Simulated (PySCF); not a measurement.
| atom | x (Å) | y (Å) | z (Å) |
| --- | --- | --- | --- |
| C | 3.7883 | 0.1662 | 0.6088 |
| C | 2.6515 | 0.4888 | 0.3871 |
| C | 1.3360 | 0.9013 | 0.1330 |
| C | 0.2977 | 0.0410 | 0.0592 |
| C | 0.5168 | -1.3485 | 0.2370 |
| N | 0.6818 | -2.4749 | 0.3756 |
| O | -0.9494 | 0.4749 | -0.1871 |
| Si | -2.3761 | -0.3431 | -0.2538 |
| O | -3.4391 | 0.7797 | -0.7097 |
| H | 4.7771 | -0.1257 | 0.8006 |
| H | 1.1620 | 1.9597 | -0.0066 |
| H | -2.6501 | -0.8740 | 1.0782 |
| H | -2.3824 | -1.3190 | -1.3271 |
| H | -3.4148 | 1.6732 | -0.3771 |

Geometry: GFN2-xTB.

Method: CAM-B3LYP/def2-SVPD, SCF density, gas phase (PySCF).

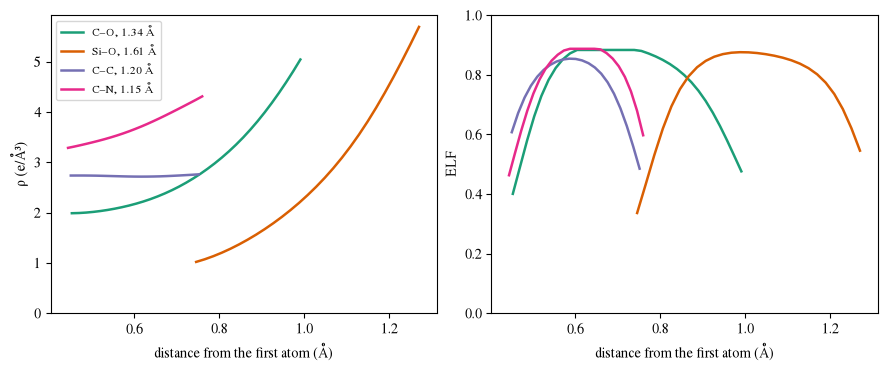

C5H5NO2Si (SMILES C#C/C=C(\C#N)O[SiH2]O). Electron density and electron localisation function along straight lines between neighbouring atoms. The curves leave out the atomic cores.

Question: What kind of bonding do the profiles show?

Answer: C–O (1.34 Å): the density is about 2.4 e/Å³ at the midpoint; the ELF peaks at about 0.90 between the atoms; a polar covalent bond.
Si–O (1.61 Å): ρ is about 1.2 e/Å³ halfway; the ELF peaks at about 0.90 between the atoms: a polar covalent bond.
C–C (1.20 Å): ρ is about 2.7 e/Å³ halfway; the ELF peaks at about 0.85 between the atoms: a multiple bond.
C–N (1.15 Å): ρ is about 3.6 e/Å³ halfway; the ELF peaks at about 0.90 between the atoms (a multiple bond).

Run time: the TDDFT CAM-B3LYP/def2-SVPD run behind this (14 atoms in its input) took 63 s (wall time) on one thread of Arm Neoverse V1, with a peak memory of 1.1 GiB. The host was shared with other jobs.
